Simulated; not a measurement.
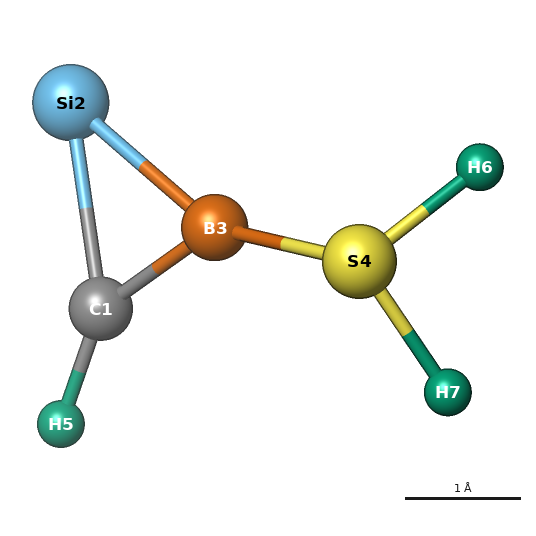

The view is orthographic, and the bar gives the scale. Computed geometry: PBE-D4/def2-SVP optimisation. No frequency run is at hand to confirm it as a minimum.

Write Cartesian coordinates in Å in the frame of the picture: x to the right, y up, z towards the viewer, origin at the mean of the atomic positions.

```xyz
7
CH3BSSi
C   -1.28  -0.35  -0.84
Si  -1.55   1.46  -1.09
B   -0.29   0.36  -0.07
S    0.98   0.07   1.22
H   -1.63  -1.35  -1.11
H    2.03   0.89   0.90
H    1.75  -1.08   0.99
```

Time and hardware: the calculation behind this (7 atoms in its input) took 12 s of wall time on 2 threads of Intel Xeon Platinum 8488C. The host was shared, so the time is rough. The program was a development build.
